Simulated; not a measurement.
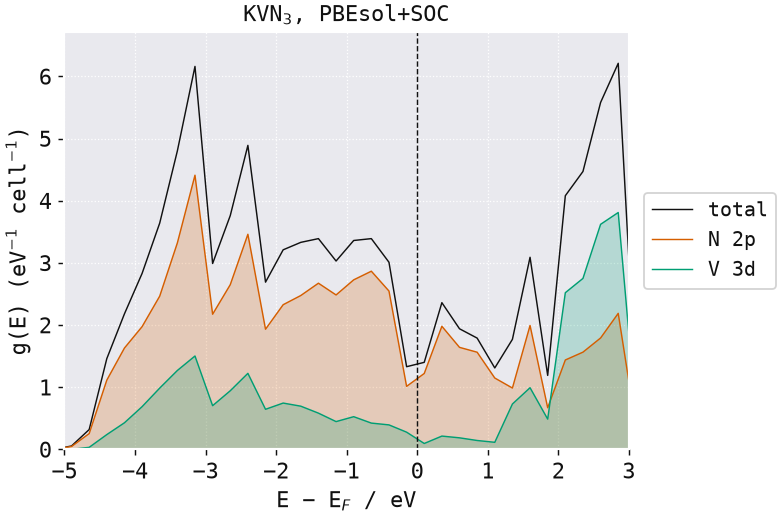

Density of states. Energies are counted from the Fermi level. The partial curves are projected on Löwdin-orthogonalised atomic shells.

The material is KVN₃, space group P1, 5 atoms in the cell.

Computed with an electronic-structure code: DFT with PBEsol, PAW plane waves, spin-orbit coupling, 5×5×5 k mesh, Fermi-Dirac smearing of 0.1 eV.

### What is the density of states at the Fermi level?

It is a metal. The density of states at the Fermi level is about 1.4 per eV and cell (mean within 0.25 eV), or 0.27 per atom.

### Which states dominate at the Fermi level?

By projected weight, the states within 0.3 eV of the Fermi level are N 2p (85 %) and V 3d (15 %).

The run is magnetic, with a net spin moment of 2.8 μB a cell, so time reversal doesn't pair the spinor levels. The structure was built from a prototype or by substitution, so it need not be a known phase. The atoms aren't at rest in this cell (largest force 1.6 eV/Å), so the relaxed material can differ. The cell is at −10 GPa in this functional.

Timing: the run behind this (5 atoms in its input) took 2.3 min of wall time on 2 threads (processor not recorded). The program was a development build.
